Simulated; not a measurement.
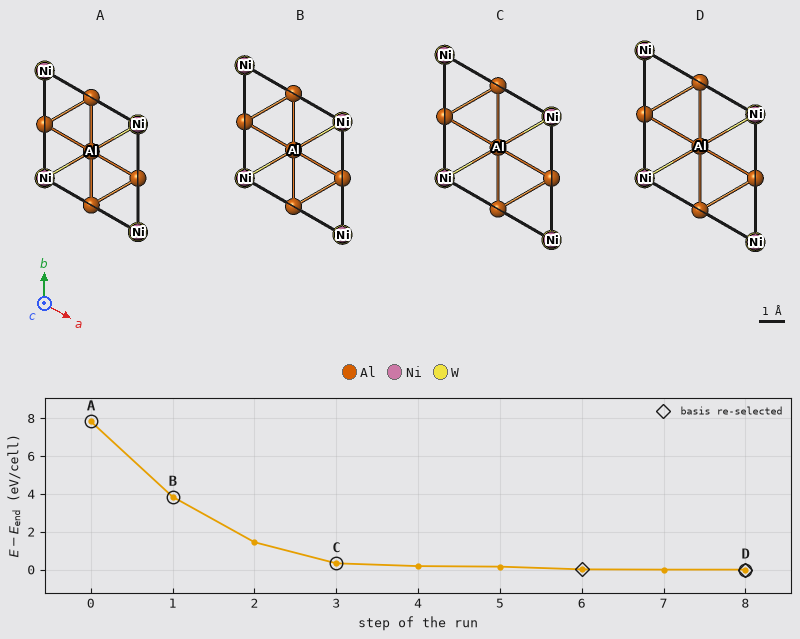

Frames of a relaxation of crystalline Al3NiW (a generated structure, set up in P6/mmm) (coarse preliminary run), marked on the history of the run. The picture is a ball-and-stick view of the cell of the calculation, seen along the c axis.

Level of theory: DFT PBE, scalar-relativistic, plane waves, PAW. Set-up: plane-wave cutoff 420 eV; k-point mesh 6 × 6 × 4; occupations gaussian; smearing width 0.1 eV; collinear spin; cell and atoms relaxed; force threshold 0.04 eV/Å; at most 70 steps.

Q: What happens along the run?

A: The atoms keep their places relative to the cell (all moves are under 0.005 Å). The drawn cell changes as follows: a = b 4.470 → 5.306 Å (+18.7 %), c 4.817 → 4.571 Å (−5.1 %); the volume changes by +33.7 %. Among the contacts that change: Al–W 2.235 → 2.653 Å, Al–Al 2.235 → 2.653 Å, Ni–W 2.409 → 2.285 Å. The space group stays P6/mmm (No. 191). The energy falls by 7.831 eV per cell of the calculation in 6 accepted moves (8 points after the start). All forces vanish by symmetry, so only the cell relaxes. The pressure goes from 61.39 to 0.17 GPa. The SCF was repeated twice at an unchanged geometry on a basis and grid sized afresh for the cell, which shifted the energy by 0.144 eV per cell of the calculation at most. The program noted that the starting moments weren't kept. The run took 2.6 min on 1 thread of Arm Neoverse N1 (shared host), peak memory 0.45 GiB. Energy changes below include the shifts from bases selected anew. From step 0 to 1: volume +9.2 %, energy −3.985 eV per cell of the calculation. From step 1 to 3: volume +14.9 %, energy −3.513 eV per cell of the calculation. From step 3 to 8: volume +6.6 %, energy −0.333 eV per cell of the calculation.

| step | E − E(0), meV/atom | pressure, GPa | volume, Å³/atom | note |
| --- | --- | --- | --- | --- |
| 0 | 0.00 | 61.39 | 16.673 |  |
| 1 | -796.95 | 36.22 | 18.205 |  |
| 2 | -1276.60 | 18.17 | 19.650 |  |
| 3 | -1499.56 | 6.36 | 20.910 |  |
| 4 | -1529.02 | -1.88 | 22.474 |  |
| 5 | -1534.67 | 0.04 | 21.896 |  |
| 6 | -1563.37 | 1.80 | 21.896 | same geometry, new basis |
| 7 | -1566.05 | 0.18 | 22.288 |  |
| 8 | -1566.15 | 0.17 | 22.288 | same geometry, new basis |
